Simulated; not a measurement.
Single-point calculation, with input and output: KI2

The run: single-point calculation of KI2 (6 atoms in the cell). Method and program: DFT PBE, scalar-relativistic, plane waves, PAW, no spin polarisation.

The structure was made by a generator, so it may or may not be a known phase. Figures and captions count atoms from 1; the log counts them from 0 in places.

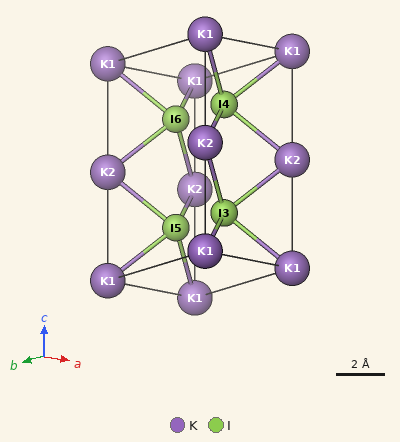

**Figure 1.** The structure as given in the input (ball-and-stick view of the cell of the calculation, seen at an oblique angle; atoms are numbered from 1 in the order of the input).

### Input file
```yaml
crystal:
  lattice:
    - [0.0, 4.7123348761, 0.0]
    - [0.0, 0.0, 6.5374795799]
    - [9.4246697523, 0.0, 0.0]
  atoms:
    - { symbol: K, position: [1.0, 1.0, 0.0] }
    - { symbol: K, position: [1.0, 1.0, 0.5] }
    - { symbol: I, position: [0.5, 0.2518774798, 0.25] }
    - { symbol: I, position: [0.5, 0.2518774798, 0.75] }
    - { symbol: I, position: [0.5, 0.7481225202, 0.25] }
    - { symbol: I, position: [0.5, 0.7481225202, 0.75] }
basis:
  ecutwfc: 420
kpoints:
  mp_grid: { grid: [6, 4, 4] }
hamiltonian:
  xc: pbe
scf:
  occupations: { method: gaussian, width: 0.2 }
  lower_state_search: "off"
output:
  forces: true
  stress: true
  eigenvalues: true
```

Hardware: 1 thread of Arm Neoverse V1, 24 GiB of memory available, shared host.

Command:
```bash
dft run input.yaml --threads 1 --pin off --max-ram 2560MiB --backend cpu --events-out ev --progress --plain --runs-dir out
```

### Output
```
Engine: dft, aarch64-unknown-linux-gnu
Pseudopotentials: kind: paw
Pseudopotential: K, paw, valence charge 9, recommended cutoff 420 eV (normal), K.paw
Pseudopotential: I, paw, valence charge 17, recommended cutoff 420 eV (normal), I.paw
Functional definition: PBE
  parameter kappa = 0.804
  parameter beta = 0.06672455060314922
  exchange = pbe_x(kappa = kappa, mu = beta*pi^2/3)
  correlation = pbe_c(beta = beta)
Crystal: 6 atoms, lattice volume = 290.344 Å³
Basis set: ecut = 420 eV, 5669 PW (Γ), exchange–correlation on 64×90×128 points (8 copies of the dense FFT grid, shifted against one another)
Bands: 52, of which v1, the nominal top of the filled ones, is band 43 counted from 1 (42 counted from 0)
Symmetry: 16 space group operations
Space group: P4/mmm (ITA 123), of the structure as read, at distance tolerance 6.6e-5 Å
k-points: 36 of 96
Non-local potential: K, projectors of the file, l = 0: 3, l = 1: 2, l = 2: 2
Non-local potential: I, projectors of the file, l = 0: 2, l = 1: 2, l = 2: 2, l = 3: 2
PAW form: soft (Blöchl's): semilocal exchange-correlation on the pseudo side does not see the compensation charge
PAW one-centre angular grid: K, 110 points (default); XC on 64 Gauss nodes
PAW one-centre angular grid: I, 590 points (default); XC on 64 Gauss nodes
Initial density: superposition of atomic densities (neutral atoms: chi_scale 0, normalization atom), corrected by the library's trained network
Initial wavefunctions: pseudopotential atomic-orbital guess
Functional: x = pbe(κ = 0.804, μ = 0.2195149727645171), c = pbe(β = 0.06672455060314922)
SCF iter   1: F=—  HF=-33132.827103 eV  |F-HF|=—  |Δ(HF+E_count)|=         —  Δρ=2.20e-3  dr2=1.88e-2  ethr=1.77e-3  ⟨swp⟩=12.6  Hψ=9062  notcnv=0  defer=14
preconditioner: auto → LDOS  [metal: Δε(μ)=0.010 eV  Ē_g=11.962 eV  σ=0.200 eV  W_gap=0.03  n_scr=56 (ndim 8)  ℏωp=14.1 eV  f_vac=0.208  D(μ)=5.44/eV (n_scr^D=32)  β→1.0]
SCF iter   2: F=—  HF=-33132.819266 eV  |F-HF|=—  |Δ(HF+E_count)|=   7.84e-3  Δρ=7.04e-4  dr2=1.58e-3  ethr=2.18e-5  ⟨swp⟩=2.2  Hψ=3294  notcnv=0  defer=16
SCF iter   3: F=—  HF=-33132.819282 eV  |F-HF|=—  |Δ(HF+E_count)|=   1.59e-5  Δρ=4.37e-4  dr2=6.41e-4  ethr=1.83e-6  ⟨swp⟩=2.1  Hψ=3329  notcnv=0  defer=16
SCF iter   4: F=—  HF=-33132.819126 eV  |F-HF|=—  |Δ(HF+E_count)|=   1.56e-4  Δρ=1.20e-4  dr2=4.23e-5  ethr=7.45e-7  ⟨swp⟩=2.0  Hψ=3325  notcnv=0  defer=16
SCF iter   5: F=—  HF=-33132.819118 eV  |F-HF|=—  |Δ(HF+E_count)|=   7.51e-6  Δρ=4.35e-5  dr2=5.66e-6  ethr=4.92e-8  ⟨swp⟩=2.0  Hψ=3325  notcnv=0  defer=16
SCF iter   6: F=—  HF=-33132.819118 eV  |F-HF|=—  |Δ(HF+E_count)|=   5.03e-7  Δρ=8.91e-6  dr2=2.94e-7  ethr=6.58e-9  ⟨swp⟩=2.0  Hψ=3325  notcnv=0  defer=16
SCF iter   7: F=-33132.819118 eV  HF=-33132.819118 eV  |F-HF|=2.97e-9  |Δ(HF+E_count)|=   8.23e-9  Δρ=1.48e-6  dr2=5.38e-9  ethr=1.16e-10  ⟨swp⟩=15.2  Hψ=9457  notcnv=0
SCF 1 converged in 7 iterations: F = -33132.819118 eV  dr2 = 5.38e-9
  greatest PAW one-centre occupation: 0.999 electrons in one spin orbital (limit 2), on the I atom at site 5 (counted from 0), in its partial waves of l = 2
```

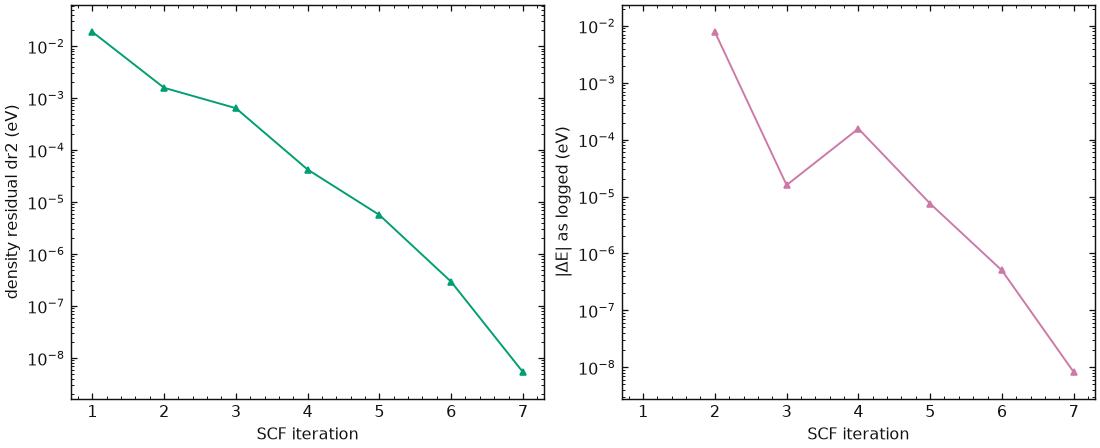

**Figure 2.** Convergence of the self-consistent field: density residual dr2 and size of the energy change against the SCF iteration. The residual falls at every step.

```
SCF converged after 7 iterations
Free energy (F): -33132.819118 eV
Harris-Foulkes:  -33132.819118 eV  (|F-HF|=2.97e-9)
Internal energy: -33132.710432 eV  (E = F + TS)
E sigma→0 (E₀):  -33132.764775 eV
Entropy (-TS):   -0.108685 eV (-18.114 meV/atom)
Fermi energy:    3.487391 eV
--- Per-component energies (eV) ---
  E_band       = -1921.477697
  E_kinetic    = 1261.737124
  E_local      = -10685.341302  (includes V_loc(G=0)·N_el)
  E_nonlocal   = -339.782853
  E_hartree    = 5202.215577
  E_xc         = -781.982066
  E_vxc        = -843.056914  (∫ρ·V_xc dr)
  E_paw        = -20826.049922  (= ΣΔE_a)
  E_vpaw       = -1719.460674  (= ΣTr[D̂ρ^β])
  E_aug_tail   = -0.000031  (compensation charges beyond the density's cutoff)
  E_ewald      = -6963.506958
  E_smearing   = -0.108685  (= −TS)
  E_closure    = -0.000000  (closes the sum)
  Σ components = -33132.819118   (vs F -33132.819118, Δ=0.00e0)
--- Forces (eV/Å), atoms counted from 1 ---
  atom   1  K      0.00000000     0.00000000     0.00000000
  atom   2  K     -0.00000000    -0.00000000     0.00000000
  atom   3  I      0.00000000    -0.00000000    -0.00593820
  atom   4  I      0.00000000    -0.00000000    -0.00593820
  atom   5  I     -0.00000000     0.00000000     0.00593820
  atom   6  I     -0.00000000     0.00000000     0.00593820
  max |Σ_I F_I| component: 2.71e-20 eV/Å
--- Stress (GPa, compression-positive) ---
       -0.008302       0.000000       0.000000
        0.000000      -0.007986       0.000000
        0.000000      -0.000000       0.644661
  P = ⅓ Tr σ = 0.2095 GPa (2.095 kbar)
--- Band table (eV; the first three rows and the last of 36) ---
  k-point 0: bands = ["-41.3386", "-41.3385", "-41.3154", "-41.3154", "-41.2757", "-41.2757", "-41.2757", "-41.2757", "-41.2702", "-41.2702", "-41.2702", "-41.2702", "-41.1051", "-41.1050", "-41.1046", "-41.1046", "-41.1038", "-41.1038", "-41.1034", "-41.1034", "-26.7883", "-26.7869", "-10.3837", "-10.2954", "-10.2736", "-10.2617", "-10.2617", "-10.2553", "-9.3590", "-9.1815", "-8.0495", "-8.0264", "-1.0438", "-0.8803", "0.2179", "1.3021", "1.3058", "1.3058", "1.7141", "2.3930", "2.3930", "2.5200", "4.6789", "4.7093", "6.1189", "7.2844", "7.3069", "7.9706", "9.1420", "9.2020", "9.2796", "9.3288"]
  k-point 1: bands = ["-41.3386", "-41.3385", "-41.3154", "-41.3154", "-41.2757", "-41.2757", "-41.2757", "-41.2757", "-41.2702", "-41.2702", "-41.2702", "-41.2702", "-41.1050", "-41.1050", "-41.1046", "-41.1046", "-41.1038", "-41.1038", "-41.1034", "-41.1034", "-26.7881", "-26.7871", "-10.3678", "-10.2922", "-10.2819", "-10.2768", "-10.2608", "-10.2562", "-9.3310", "-9.2059", "-8.0462", "-8.0298", "-1.0211", "-0.9058", "0.3488", "1.1067", "1.3027", "1.3054", "1.8022", "2.2801", "2.4109", "2.5007", "4.6835", "4.7050", "6.4028", "7.4181", "7.5260", "7.6678", "8.8535", "9.0979", "9.1889", "9.3334"]
  k-point 2: bands = ["-41.3386", "-41.3386", "-41.3154", "-41.3154", "-41.2757", "-41.2757", "-41.2757", "-41.2757", "-41.2702", "-41.2702", "-41.2702", "-41.2702", "-41.1050", "-41.1050", "-41.1046", "-41.1046", "-41.1038", "-41.1038", "-41.1034", "-41.1034", "-26.7876", "-26.7876", "-10.3269", "-10.3269", "-10.2845", "-10.2845", "-10.2585", "-10.2585", "-9.2667", "-9.2667", "-8.0381", "-8.0381", "-0.9648", "-0.9648", "0.6958", "0.6958", "1.3041", "1.3041", "2.0290", "2.0290", "2.4551", "2.4551", "4.6944", "4.6944", "6.9882", "6.9882", "7.8870", "7.8870", "8.4577", "8.4577", "9.2964", "9.2964"]
  k-point 35: bands = ["-41.3280", "-41.3280", "-41.3260", "-41.3260", "-41.2732", "-41.2732", "-41.2732", "-41.2732", "-41.2727", "-41.2727", "-41.2727", "-41.2727", "-41.1049", "-41.1049", "-41.1048", "-41.1048", "-41.1035", "-41.1035", "-41.1035", "-41.1035", "-26.7862", "-26.7862", "-10.3301", "-10.3301", "-10.2762", "-10.2762", "-10.2712", "-10.2712", "-8.7146", "-8.7146", "-8.6776", "-8.6776", "0.8901", "0.8901", "0.9937", "0.9937", "1.3770", "1.3770", "1.4281", "1.4281", "1.4472", "1.4472", "1.4518", "1.4518", "8.4869", "8.4869", "8.5907", "8.5907", "9.2940", "9.2940", "9.6034", "9.6034"]
```

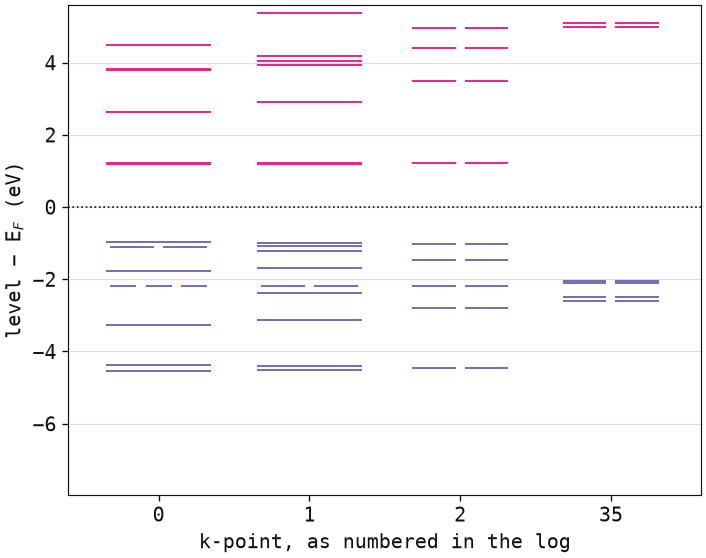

**Figure 3.** Kohn–Sham levels near the Fermi level (dotted) at the few k-points that the log prints; levels within 0.02 eV of each other stand side by side. The system is metallic on the full mesh.

### Key numbers

| quantity | value |
| --- | --- |
| outcome | converged |
| space group (tolerance 0.01 Å) | P4/mmm (123) |
| electrons treated | 86 |
| free energy | −33132.8191 eV |
| Fermi energy | 3.487 eV |
| gap on the k-point mesh | none (metallic) |
| pressure | 0.21 GPa |
| largest force (length of the vector) | 0.006 eV/Å |
| wall time | 28 s |
| peak memory | 0.66 GiB |
